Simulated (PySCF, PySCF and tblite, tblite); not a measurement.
# C9H12: conformers and averaged spectra

Aim: find the conformers of C9H12 (`CCCc1ccccc1`), weigh them, and average their properties.

Programs: PySCF 2.14.0 with density-fitted response routines of our own, and tblite 0.8.0. All values are computed, except where a source is named. Atoms count from 0 throughout.

## Step 1: The starting structure

21 atoms, charge 0, multiplicity 1; geometry from: MMFF94s geometry.

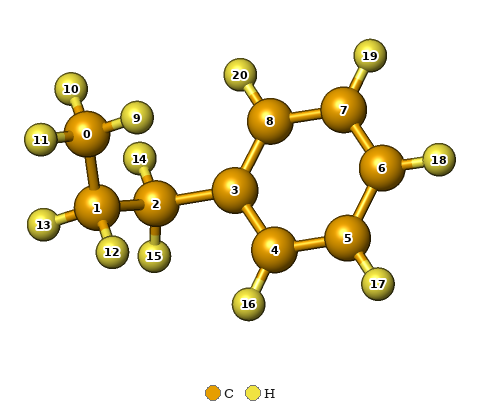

The starting geometry (carbon amber, hydrogen yellow), atoms numbered.

## Step 2: GFN2-xTB relaxation, conformer 1

The job: settings as JSON, then the geometry in Å.

```
{"job": {"xc": "GFN2-xTB", "basis": "xTB", "kind": "relax"}, "charge": 0, "multiplicity": 1}
C     -2.355900     1.047700     0.205500
C     -2.089700    -0.391300     0.580400
C     -1.081400    -1.090800    -0.344300
C      0.310600    -0.528500    -0.269400
C      1.114400    -0.812300     0.861200
C      2.405500    -0.296900     0.934500
C      2.914700     0.500100    -0.095600
C      2.129500     0.781100    -1.200500
C      0.833100     0.259400    -1.288600
H     -1.474900     1.671900     0.314500
H     -2.721000     1.119600    -0.828900
H     -3.142200     1.465700     0.859600
H     -1.734100    -0.431400     1.636500
H     -3.026700    -0.950500     0.557800
H     -1.458500    -1.022100    -1.379000
H     -1.055700    -2.155900    -0.092500
H      0.737400    -1.425300     1.667600
H      3.024800    -0.520400     1.805600
H      3.921400     0.900600    -0.020500
H      2.519900     1.397200    -2.001300
H      0.219900     0.499100    -2.159400
```

Launch:

```console
OMP_NUM_THREADS=1 python ens_run.py task.json out
```

The driver reads the study from task.json and runs its stages one after another.

Standard output:

```text
step      E/eV     max force
  0    -690.55056    1.015
  1    -690.58766    0.431
  2    -690.59608    0.264
  3    -690.60471    0.124
  4    -690.60629    0.082
  5    -690.60721    0.070
  6    -690.60827    0.073
  7    -690.60915    0.079
  8    -690.60978    0.059
  9    -690.61025    0.060
 10    -690.61071    0.051
 11    -690.61120    0.045
 12    -690.61164    0.049
 13    -690.61199    0.042
 14    -690.61234    0.049
 15    -690.61279    0.062
 16    -690.61336    0.062
 17    -690.61393    0.050
 18    -690.61438    0.044
 19    -690.61474    0.050
 20    -690.61509    0.053
 21    -690.61543    0.046
 22    -690.61575    0.039
 23    -690.61575    0.039
 24    -690.61590    0.030
 25    -690.61616    0.023
 26    -690.61621    0.021
 27    -690.61642    0.025
 28    -690.61659    0.029
 29    -690.61673    0.027
 30    -690.61686    0.033
 31    -690.61701    0.041
 32    -690.61721    0.042
 33    -690.61743    0.047
 34    -690.61764    0.044
 35    -690.61785    0.034
 36    -690.61807    0.036
 37    -690.61830    0.037
 38    -690.61852    0.033
 39    -690.61871    0.027
 40    -690.61887    0.027
 41    -690.61901    0.030
 42    -690.61916    0.027
 43    -690.61931    0.025
 44    -690.61946    0.024
 45    -690.61960    0.025
 46    -690.61971    0.026
 47    -690.61981    0.024
 48    -690.61989    0.021
 49    -690.61998    0.021
 50    -690.62009    0.029
 51    -690.62022    0.033
 52    -690.62037    0.030
 53    -690.62048    0.023
 54    -690.62056    0.020
 55    -690.62063    0.019
 56    -690.62070    0.019
 57    -690.62076    0.017
 58    -690.62080    0.011
 59    -690.62082    0.010
 60    -690.62084    0.008
 61    -690.62085    0.008
 62    -690.62086    0.006
 63    -690.62087    0.007
 64    -690.62087    0.007
 65    -690.62088    0.006
 66    -690.62089    0.007
 67    -690.62090    0.009
 68    -690.62091    0.008
 69    -690.62092    0.006
 70    -690.62093    0.006
 71    -690.62094    0.008
 72    -690.62095    0.009
 73    -690.62096    0.011
 74    -690.62098    0.009
 75    -690.62100    0.008
 76    -690.62101    0.008
 77    -690.62103    0.009
 78    -690.62104    0.008
 79    -690.62105    0.007
 80    -690.62106    0.008
 81    -690.62108    0.009
 82    -690.62109    0.011
 83    -690.62111    0.012
 84    -690.62114    0.011
 85    -690.62116    0.010
 86    -690.62117    0.010
 87    -690.62119    0.011
 88    -690.62121    0.011
 89    -690.62122    0.007
 90    -690.62123    0.006
 91    -690.62123    0.005
 92    -690.62124    0.007
 93    -690.62124    0.005
 94    -690.62124    0.002
```

Hardware: 1 thread of Arm Neoverse V2, shared host.

Relaxing gained 0.071 eV and moved the atoms by 0.10 Å on average (rms).

**GFN2-xTB relaxation, conformer 2**

The job: settings as JSON, then the geometry in Å.

```
{"job": {"xc": "GFN2-xTB", "basis": "xTB", "kind": "relax"}, "charge": 0, "multiplicity": 1}
C     -3.316800     0.128800    -0.159100
C     -1.890000    -0.350600    -0.147800
C     -0.894600     0.806600    -0.003500
C      0.526400     0.341800     0.005300
C      1.244700     0.189200    -1.173000
C      2.559900    -0.265800    -1.164400
C      3.176300    -0.583200     0.045300
C      2.473600    -0.449000     1.246300
C      1.153300    -0.001000     1.226400
H     -4.014900    -0.717600    -0.248100
H     -3.574600     0.664600     0.763000
H     -3.503700     0.801900    -1.001700
H     -1.759500    -1.053600     0.706300
H     -1.679000    -0.918200    -1.060500
H     -1.114600     1.387400     0.910700
H     -1.043300     1.516800    -0.824100
H      0.781800     0.436700    -2.129900
H      3.114100    -0.376800    -2.092800
H      4.201800    -0.938700     0.068800
H      2.947000    -0.705300     2.192500
H      0.603200     0.102900     2.167800
```

Standard output:

```text
step      E/eV     max force
  0    -690.54682    1.110
  1    -690.58948    0.416
  2    -690.60021    0.236
  3    -690.60940    0.142
  4    -690.61159    0.094
  5    -690.61282    0.061
  6    -690.61351    0.068
  7    -690.61402    0.056
  8    -690.61432    0.036
  9    -690.61432    0.036
 10    -690.61442    0.025
 11    -690.61462    0.027
 12    -690.61470    0.026
 13    -690.61487    0.037
 14    -690.61499    0.034
 15    -690.61511    0.032
 16    -690.61523    0.041
 17    -690.61534    0.031
 18    -690.61541    0.015
 19    -690.61545    0.014
 20    -690.61548    0.015
 21    -690.61551    0.017
 22    -690.61556    0.020
 23    -690.61561    0.019
 24    -690.61567    0.018
 25    -690.61571    0.012
 26    -690.61574    0.011
 27    -690.61576    0.010
 28    -690.61579    0.016
 29    -690.61583    0.017
 30    -690.61588    0.022
 31    -690.61595    0.022
 32    -690.61602    0.019
 33    -690.61608    0.016
 34    -690.61614    0.019
 35    -690.61622    0.021
 36    -690.61630    0.021
 37    -690.61637    0.017
 38    -690.61640    0.010
 39    -690.61642    0.010
 40    -690.61644    0.008
 41    -690.61645    0.007
 42    -690.61646    0.005
 43    -690.61647    0.006
 44    -690.61647    0.005
 45    -690.61647    0.004
 46    -690.61648    0.004
```

Hardware: 1 thread of Arm Neoverse V2, shared host.

Gain 0.070 eV; displacement 0.04 Å root mean square.

## Step 3: DFT optimisation, start 1: PBE0-D3(BJ)/def2-SVP

The job: settings as JSON, then the geometry in Å.

```
{"job": {"kind": "geom", "xc": "PBE0", "basis": "def2-SVP", "d3": "d3bj", "grid": 1, "maxiter": 40}, "charge": 0, "multiplicity": 1}
C     -2.247847     1.057902     0.172590
C     -2.063837    -0.396607     0.585274
C     -1.095660    -1.141991    -0.343226
C      0.290231    -0.568379    -0.265365
C      1.097936    -0.839881     0.832674
C      2.361963    -0.288630     0.935121
C      2.839391     0.543778    -0.063278
C      2.045748     0.817438    -1.163426
C      0.780240     0.265518    -1.261634
H     -1.297953     1.586766     0.208555
H     -2.638217     1.120480    -0.841135
H     -2.946346     1.557709     0.839990
H     -1.681975    -0.436847     1.607608
H     -3.030975    -0.904523     0.568638
H     -1.465983    -1.081172    -1.368575
H     -1.070219    -2.195075    -0.052174
H      0.731513    -1.492759     1.612701
H      2.977738    -0.509363     1.795252
H      3.826623     0.975142     0.015392
H      2.412897     1.463731    -1.947797
H      0.165810     0.483703    -2.123923
```

Standard output:

```text
step      E/eV     max force
  0     -9511.30897   0.7101
  1     -9511.36949   0.1667
  2     -9511.37047   0.0171
```

Run time: 48 s. Hardware: 1 thread of Arm Neoverse V2, shared host; peak memory 0.8 GiB.

Relaxing gained 0.061 eV and moved the atoms by 0.04 Å on average (rms).

## Step 4: DFT optimisation, start 2: PBE0-D3(BJ)/def2-SVP

The job: settings as JSON, then the geometry in Å.

```
{"job": {"kind": "geom", "xc": "PBE0", "basis": "def2-SVP", "d3": "d3bj", "grid": 1, "maxiter": 40}, "charge": 0, "multiplicity": 1}
C     -3.310781     0.109187    -0.158526
C     -1.857793    -0.346896    -0.134249
C     -0.893326     0.837940    -0.002059
C      0.530021     0.360894     0.018097
C      1.241270     0.205208    -1.164915
C      2.538969    -0.274032    -1.151926
C      3.144039    -0.607379     0.047668
C      2.443876    -0.458051     1.232435
C      1.146249     0.021318     1.215833
H     -3.977569    -0.744718    -0.253355
H     -3.560487     0.639496     0.758141
H     -3.487511     0.777599    -0.998649
H     -1.700499    -1.029960     0.703554
H     -1.628044    -0.892909    -1.052057
H     -1.118293     1.379495     0.919421
H     -1.046828     1.517674    -0.843147
H      0.774236     0.466557    -2.104377
H      3.080418    -0.386976    -2.080178
H      4.157667    -0.980478     0.059447
H      2.910939    -0.715338     2.172223
H      0.604527     0.138314     2.144143
```

Standard output:

```text
step      E/eV     max force
  0     -9511.30094   0.8636
  1     -9511.36130   0.1962
  2     -9511.36226   0.0081
```

Run time: 46 s. Hardware: 1 thread of Arm Neoverse V2, shared host; peak memory 0.78 GiB.

Gain 0.061 eV; displacement 0.03 Å root mean square.

## Step 5: Shieldings, conformer 1: WP04/pcSseg-1 in chloroform

The job: settings as JSON, then the geometry in Å.

```
{"job": {"xc": "WP04", "basis": "pcSseg-1", "solvent": "chloroform", "kind": "nmr", "pop": true}, "charge": 0, "multiplicity": 1}
C     -2.297260     1.064412     0.191869
C     -2.090223    -0.392920     0.569875
C     -1.095836    -1.131093    -0.332667
C      0.300160    -0.571113    -0.264737
C      1.118201    -0.837434     0.840958
C      2.395044    -0.290109     0.938325
C      2.880644     0.538736    -0.073059
C      2.079716     0.810839    -1.180144
C      0.801774     0.260235    -1.272073
H     -1.353204     1.628182     0.240663
H     -2.685421     1.159200    -0.835194
H     -3.016107     1.555052     0.865034
H     -1.739223    -0.457996     1.614040
H     -3.055114    -0.927046     0.539732
H     -1.454550    -1.094519    -1.374828
H     -1.075032    -2.195807    -0.046771
H      0.746910    -1.489612     1.637319
H      3.017740    -0.514343     1.808199
H      3.882666     0.968265     0.001005
H      2.451467     1.456447    -1.979875
H      0.178725     0.477565    -2.144408
```

Standard output:

```text
coarse grid: 17216 points
cycle   1  E = -358.9016407056  dE =  9.187e-01  |g| = 7.029e-01  |ddm| = 4.390e+00
cycle   2  E = -358.8589047799  dE =  4.274e-02  |g| = 8.119e-01  |ddm| = 1.551e+00
cycle   3  E = -359.0388629485  dE = -1.800e-01  |g| = 6.312e-02  |ddm| = 8.279e-01
cycle   4  E = -359.0394557958  dE = -5.928e-04  |g| = 3.887e-02  |ddm| = 8.757e-02
cycle   5  E = -359.0398160022  dE = -3.602e-04  |g| = 1.286e-02  |ddm| = 4.175e-02
cycle   6  E = -359.0398553264  dE = -3.932e-05  |g| = 4.916e-03  |ddm| = 1.530e-02
cycle   7  E = -359.0398617882  dE = -6.462e-06  |g| = 5.685e-04  |ddm| = 4.778e-03
final grid: 165336 points
cycle   8  E = -359.1225782704  dE = -8.305e-05  |g| = 8.909e-03  |ddm| = 6.764e-02
cycle   9  E = -359.1225694644  dE =  8.806e-06  |g| = 1.066e-02  |ddm| = 1.898e-02
cycle  10  E = -359.1225995847  dE = -3.012e-05  |g| = 1.059e-03  |ddm| = 1.029e-02
cycle  11  E = -359.1225998375  dE = -2.529e-07  |g| = 4.742e-04  |ddm| = 1.336e-03
cycle  12  E = -359.1225998965  dE = -5.896e-08  |g| = 1.281e-04  |ddm| = 4.879e-04
cycle  13  E = -359.1225999007  dE = -4.172e-09  |g| = 3.223e-05  |ddm| = 1.469e-04
cycle  14  E = -359.1225999009  dE = -2.510e-10  |g| = 3.791e-06  |ddm| = 3.307e-05
converged SCF energy = -359.1225999009

GIAO shielding tensors (ppm)
atom      isotropic    diamagn.    paramagn.     s11        s22        s33       span
  0 C      157.471     248.891     -91.420    146.189    156.674    169.550     23.361
  1 C      142.460     248.826    -106.366    132.744    139.614    155.022     22.277
  2 C      132.609     249.421    -116.812    123.369    127.150    147.308     23.940
  3 C       23.359     262.061    -238.702    -75.994    -14.709    160.779    236.772
  4 C       38.422     253.653    -215.231    -69.227     28.849    155.645    224.871
  5 C       38.906     254.828    -215.922    -72.631     27.153    162.196    234.827
  6 C       41.432     254.428    -212.997    -67.817     28.169    163.943    231.760
  7 C       39.761     254.861    -215.099    -70.905     28.238    161.950    232.856
  8 C       36.683     253.956    -217.273    -71.722     32.552    149.219    220.942
  9 H       30.982      33.944      -2.962     25.929     32.796     34.221      8.292
 10 H       30.888      30.511       0.377     27.304     28.811     36.548      9.244
 11 H       30.719      27.729       2.990     26.362     27.958     37.836     11.474
 12 H       30.227      32.871      -2.644     25.737     29.734     35.209      9.472
 13 H       29.956      28.364       1.592     25.624     28.194     36.050     10.426
 14 H       29.388      32.731      -3.344     25.818     28.751     33.594      7.776
 15 H       28.750      31.075      -2.325     25.014     27.665     33.571      8.557
 16 H       24.403      34.299      -9.896     20.726     22.985     29.498      8.771
 17 H       24.324      30.085      -5.761     21.007     24.665     27.301      6.293
 18 H       24.434      28.939      -4.505     21.198     25.104     27.000      5.802
 19 H       24.393      30.301      -5.908     21.065     24.731     27.382      6.317
 20 H       24.495      34.865     -10.370     21.154     23.129     29.203      8.049
```

Run time: 35 s. Hardware: 1 thread of Arm Neoverse V2, shared host; peak memory 1.2 GiB.

Key values: HOMO -8.07 eV, LUMO -2.23 eV; dipole 0.55 D.

## Step 6: Single-point energy, conformer 1: B3LYP/def2-SVPD in chloroform

Changed since step 5:

```diff
@@ -1,2 +1,2 @@
-{"job": {"xc": "WP04", "basis": "pcSseg-1", "solvent": "chloroform", "kind": "nmr", "pop": true}, "charge": 0, "multiplicity": 1}
+{"job": {"xc": "B3LYP", "basis": "def2-SVPD", "solvent": "chloroform", "kind": "sp"}, "charge": 0, "multiplicity": 1}
 C     -2.297260     1.064412     0.191869
```

Standard output:

```text
coarse grid: 17216 points
cycle   1  E = -349.8296678831  dE =  9.859e-01  |g| = 4.585e-01  |ddm| = 2.409e+01
cycle   2  E = -349.8155765891  dE =  1.409e-02  |g| = 5.219e-01  |ddm| = 5.289e+00
cycle   3  E = -349.8918612637  dE = -7.628e-02  |g| = 3.681e-02  |ddm| = 2.028e+00
cycle   4  E = -349.8920510970  dE = -1.898e-04  |g| = 2.425e-02  |ddm| = 2.396e-01
cycle   5  E = -349.8921871645  dE = -1.361e-04  |g| = 8.781e-03  |ddm| = 9.934e-02
cycle   6  E = -349.8922067782  dE = -1.961e-05  |g| = 2.396e-03  |ddm| = 2.967e-02
cycle   7  E = -349.8922083410  dE = -1.563e-06  |g| = 2.570e-04  |ddm| = 7.837e-03
final grid: 165336 points
cycle   8  E = -349.9639113878  dE = -6.837e-05  |g| = 5.612e-03  |ddm| = 4.433e-01
cycle   9  E = -349.9639082102  dE =  3.178e-06  |g| = 6.616e-03  |ddm| = 6.864e-02
cycle  10  E = -349.9639202684  dE = -1.206e-05  |g| = 5.940e-04  |ddm| = 2.538e-02
cycle  11  E = -349.9639203420  dE = -7.359e-08  |g| = 3.067e-04  |ddm| = 2.690e-03
cycle  12  E = -349.9639203672  dE = -2.518e-08  |g| = 6.794e-05  |ddm| = 1.263e-03
cycle  13  E = -349.9639203684  dE = -1.139e-09  |g| = 2.130e-05  |ddm| = 2.887e-04
cycle  14  E = -349.9639203685  dE = -1.164e-10  |g| = 2.416e-06  |ddm| = 8.903e-05
converged SCF energy = -349.9639203685
```

Run time: 25 s. Hardware: 1 thread of Arm Neoverse V2, shared host; peak memory 1.1 GiB.

In short: HOMO -6.76 eV, LUMO -0.43 eV; dipole 0.56 D.

## Step 7: Shieldings, conformer 2: WP04/pcSseg-1 in chloroform

The job: settings as JSON, then the geometry in Å.

```
{"job": {"xc": "WP04", "basis": "pcSseg-1", "solvent": "chloroform", "kind": "nmr", "pop": false}, "charge": 0, "multiplicity": 1}
C     -3.339597     0.116045    -0.155174
C     -1.890973    -0.342042    -0.130488
C     -0.897304     0.814605    -0.009776
C      0.534168     0.354248     0.014052
C      1.261111     0.206482    -1.172954
C      2.571304    -0.267810    -1.158181
C      3.179647    -0.605225     0.050014
C      2.467898    -0.462953     1.240297
C      1.158103     0.012018     1.219620
H     -4.031442    -0.735279    -0.243465
H     -3.601859     0.664467     0.764203
H     -3.531766     0.790724    -1.005280
H     -1.728346    -1.040505     0.708306
H     -1.659425    -0.916108    -1.044149
H     -1.117883     1.385749     0.908016
H     -1.048650     1.510689    -0.852136
H      0.791369     0.473369    -2.124380
H      3.122416    -0.370851    -2.096393
H      4.207962    -0.974523     0.064320
H      2.937458    -0.720690     2.193024
H      0.606889     0.124533     2.158045
```

Standard output:

```text
coarse grid: 17216 points
cycle   1  E = -358.9029942288  dE =  9.176e-01  |g| = 6.999e-01  |ddm| = 4.402e+00
cycle   2  E = -358.8668641055  dE =  3.613e-02  |g| = 7.939e-01  |ddm| = 1.541e+00
cycle   3  E = -359.0397897832  dE = -1.729e-01  |g| = 5.131e-02  |ddm| = 7.959e-01
cycle   4  E = -359.0402484852  dE = -4.587e-04  |g| = 2.720e-02  |ddm| = 6.621e-02
cycle   5  E = -359.0404251301  dE = -1.766e-04  |g| = 8.208e-03  |ddm| = 3.020e-02
cycle   6  E = -359.0404378374  dE = -1.271e-05  |g| = 4.029e-03  |ddm| = 9.542e-03
cycle   7  E = -359.0404423048  dE = -4.467e-06  |g| = 4.365e-04  |ddm| = 4.037e-03
final grid: 165336 points
cycle   8  E = -359.1240062755  dE = -7.836e-05  |g| = 9.330e-03  |ddm| = 6.464e-02
cycle   9  E = -359.1239971183  dE =  9.157e-06  |g| = 1.103e-02  |ddm| = 1.987e-02
cycle  10  E = -359.1240298092  dE = -3.269e-05  |g| = 1.220e-03  |ddm| = 1.079e-02
cycle  11  E = -359.1240301815  dE = -3.722e-07  |g| = 4.289e-04  |ddm| = 1.429e-03
cycle  12  E = -359.1240302275  dE = -4.605e-08  |g| = 1.402e-04  |ddm| = 4.667e-04
cycle  13  E = -359.1240302326  dE = -5.026e-09  |g| = 3.155e-05  |ddm| = 1.572e-04
cycle  14  E = -359.1240302328  dE = -2.324e-10  |g| = 6.281e-06  |ddm| = 3.213e-05
converged SCF energy = -359.1240302328

GIAO shielding tensors (ppm)
atom      isotropic    diamagn.    paramagn.     s11        s22        s33       span
  0 C      154.514     244.427     -89.913    144.791    146.436    172.315     27.524
  1 C      138.866     250.278    -111.413    126.606    130.448    159.543     32.937
  2 C      130.775     251.578    -120.803    117.361    120.832    154.132     36.771
  3 C       22.065     260.923    -238.858    -75.101    -18.682    159.977    235.079
  4 C       38.435     253.521    -215.086    -68.020     31.276    152.050    220.070
  5 C       39.075     254.730    -215.655    -71.881     27.082    162.024    233.905
  6 C       41.547     254.241    -212.695    -67.744     28.247    164.136    231.880
  7 C       39.082     254.764    -215.682    -71.892     27.097    162.042    233.935
  8 C       38.413     253.692    -215.279    -68.130     31.037    152.332    220.462
  9 H       30.375      26.120       4.255     26.505     27.494     37.127     10.621
 10 H       30.529      28.227       2.303     26.589     29.050     35.948      9.359
 11 H       30.532      28.147       2.384     26.577     29.061     35.958      9.381
 12 H       30.258      33.947      -3.689     25.573     31.465     33.736      8.164
 13 H       30.260      33.853      -3.594     25.612     31.463     33.704      8.092
 14 H       29.199      33.897      -4.698     25.190     29.707     32.700      7.510
 15 H       29.214      33.865      -4.651     25.158     29.753     32.730      7.571
 16 H       24.448      34.760     -10.312     20.763     23.199     29.382      8.619
 17 H       24.367      29.854      -5.487     21.038     24.696     27.368      6.331
 18 H       24.455      28.377      -3.922     21.214     25.104     27.048      5.834
 19 H       24.366      29.983      -5.616     21.034     24.692     27.372      6.337
 20 H       24.446      34.885     -10.439     20.762     23.174     29.402      8.640
```

Run time: 32 s. Hardware: 1 thread of Arm Neoverse V2, shared host; peak memory 1.3 GiB.

This run: HOMO -8.07 eV, LUMO -2.21 eV; dipole 0.56 D.

## Step 8: Single-point energy, conformer 2: B3LYP/def2-SVPD in chloroform

Changed since step 7:

```diff
@@ -1,2 +1,2 @@
-{"job": {"xc": "WP04", "basis": "pcSseg-1", "solvent": "chloroform", "kind": "nmr", "pop": false}, "charge": 0, "multiplicity": 1}
+{"job": {"xc": "B3LYP", "basis": "def2-SVPD", "solvent": "chloroform", "kind": "sp"}, "charge": 0, "multiplicity": 1}
 C     -3.339597     0.116045    -0.155174
```

Standard output:

```text
coarse grid: 17216 points
cycle   1  E = -349.8304806732  dE =  9.850e-01  |g| = 4.558e-01  |ddm| = 2.327e+01
cycle   2  E = -349.8193098220  dE =  1.117e-02  |g| = 5.093e-01  |ddm| = 5.036e+00
cycle   3  E = -349.8922757247  dE = -7.297e-02  |g| = 3.000e-02  |ddm| = 1.970e+00
cycle   4  E = -349.8924228365  dE = -1.471e-04  |g| = 1.742e-02  |ddm| = 1.844e-01
cycle   5  E = -349.8924968190  dE = -7.398e-05  |g| = 4.902e-03  |ddm| = 5.701e-02
cycle   6  E = -349.8925027788  dE = -5.960e-06  |g| = 6.340e-04  |ddm| = 1.964e-02
final grid: 165336 points
cycle   7  E = -349.9648700633  dE = -6.512e-05  |g| = 5.965e-03  |ddm| = 4.407e-01
cycle   8  E = -349.9648670596  dE =  3.004e-06  |g| = 6.873e-03  |ddm| = 6.555e-02
cycle   9  E = -349.9648801208  dE = -1.306e-05  |g| = 5.079e-04  |ddm| = 2.631e-02
cycle  10  E = -349.9648801719  dE = -5.113e-08  |g| = 2.865e-04  |ddm| = 2.269e-03
cycle  11  E = -349.9648801940  dE = -2.210e-08  |g| = 7.021e-05  |ddm| = 1.113e-03
cycle  12  E = -349.9648801953  dE = -1.239e-09  |g| = 1.996e-05  |ddm| = 2.557e-04
cycle  13  E = -349.9648801954  dE = -1.025e-10  |g| = 1.628e-06  |ddm| = 7.841e-05
converged SCF energy = -349.9648801954
```

Run time: 24 s. Hardware: 1 thread of Arm Neoverse V2, shared host; peak memory 1.1 GiB.

Key values: HOMO -6.76 eV, LUMO -0.40 eV; dipole 0.54 D.

(Part 1 of 3 ends here.)
